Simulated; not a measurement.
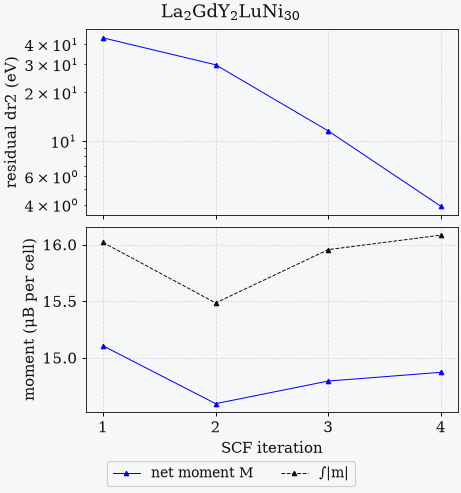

The plot shows the SCF iterations of a calculation: density residual dr2, magnetic moments. dr2 is the charge part; the magnetisation has a residual of its own.

The run: La$_{2}$GdY$_{2}$LuNi$_{30}$ (36 atoms in the cell), by DFT PBEsol, scalar-relativistic, plane waves, PAW; cutoff 420 eV, 4×3×3 k-mesh, Gaussian smearing of 0.05 eV, collinear spins.

Did the calculation converge?

Answer. It was still iterating, at step 4, when the time limit ended it. The residual is still falling at the last step (down to 4).

What happens to the magnetisation?

Answer. The net moment goes from 15.1 to 14.9 μB per cell, though in an unconverged run this needn't be final.

Timing: the PBEsol cell relaxation behind this was stopped at its time limit after 2.2 min of wall time on 8 threads of Arm Neoverse V1. Shared host; development build.
